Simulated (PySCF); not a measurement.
## Electronic structure of BeAt (charge −1) in real space

```xyz
2

Be    0.0000    0.0000   -2.5716
At    0.0000    0.0000    0.1104
```

Core potentials replace the inner electrons of At.

Method: PBE0/def2-SVPD, non-relativistic Hamiltonian with scalar-relativistic core potentials where named, at a bond length of 2.682 Å in PySCF.

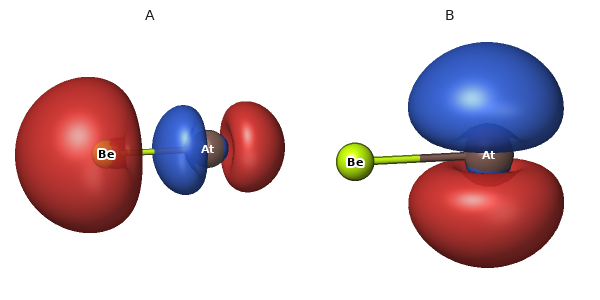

Figure 1. Two frontier orbitals, each drawn at the value that holds 80 % of its norm (red and blue are the two phases), in no order; of a degenerate pair one member is drawn.

Question: Label each orbital by symmetry, say whether it is occupied, and order them by energy.

Answer: Orbital B: π, occupied, −2.44 eV; almost wholly on At.
Orbital A: σ, occupied, −0.25 eV; mainly on Be (85 %).

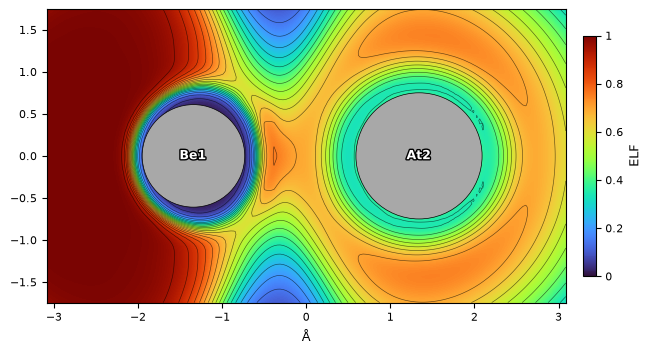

Figure 2. ELF on a plane that holds the molecular axis. Grey discs cover the atomic cores.

Question: What do the fields say about this system?

Answer:
- Atoms in the plane: Be and At.
- Be–At (2.68 Å): the ELF peaks at about 0.75 in the valence shell of At, 1.7 Å from its nucleus, and is about 0.70 at the midpoint.
